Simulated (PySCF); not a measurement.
Input

```
{"job": {"kind": "nmr", "xc": "PBE0", "basis": "pcSseg-1"}, "charge": -1, "multiplicity": 1}
O      1.687176    -1.064396    -0.330626
S      1.499450    -0.039573     0.691096
O      2.286246     1.162090     0.483919
O      1.490554    -0.546362     2.050082
C     -0.240240     0.464355     0.353384
F     -0.775085     1.435667     1.143789
C     -0.623402     0.397842    -1.086753
C     -1.071228    -0.664855    -0.127580
F     -2.415099    -0.733574     0.152425
H     -1.384161     1.078119    -1.444171
H      0.171060     0.158500    -1.774928
H     -0.624072    -1.648499    -0.136664
```

Launched as:

```sh
OMP_NUM_THREADS=1 python probes_run.py task.json out
```

Geometry: GFN2-xTB.

All numbers below come from PBE0/pcSseg-1, SCF density, gas phase, non-relativistic in PySCF.

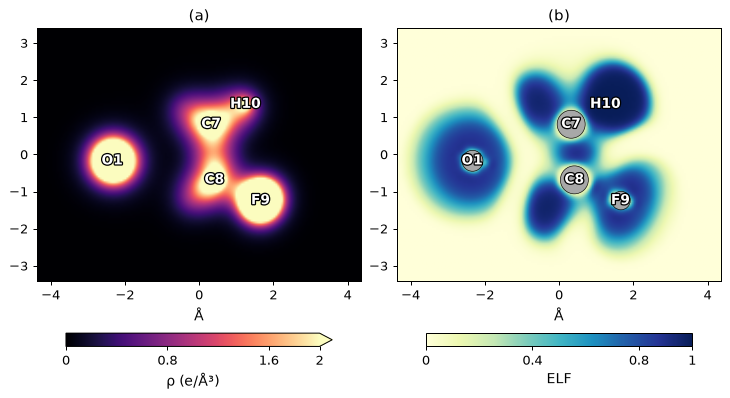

C3H3F2O3S (charge −1). (a) electron density; (b) electron localisation function on the plane of atoms C8, C7 and H10. Grey discs cover the atomic cores in the ELF map.

What do the fields say about this system?

- Atoms in the plane: O, C, F and H.
- C–F (1.37 Å): ρ is about 2.1 e/Å³ halfway, with its minimum of 1.6 e/Å³ about 0.5 Å from C; the ELF peaks at about 0.85 between the atoms; a polar covalent bond.
- C–C (1.50 Å): ρ at the midpoint is about 1.6 e/Å³; the ELF peaks at about 0.90 between the atoms; localised, covalent bonding.
- C–H (1.08 Å): ρ at the midpoint is about 2 e/Å³; the ELF climbs to about 1 towards the hydrogen, as it does in any bond to H: an ordinary covalent bond to hydrogen.
- The ELF also peaks beside F9 and O1, away from the bonds: lone-pair regions.

The PBE0/pcSseg-1 NMR shielding run behind this (12 atoms in its input) took 28 s of wall time on one thread of Arm Neoverse V1, with a peak memory of 0.84 GiB. The host was shared with other jobs.
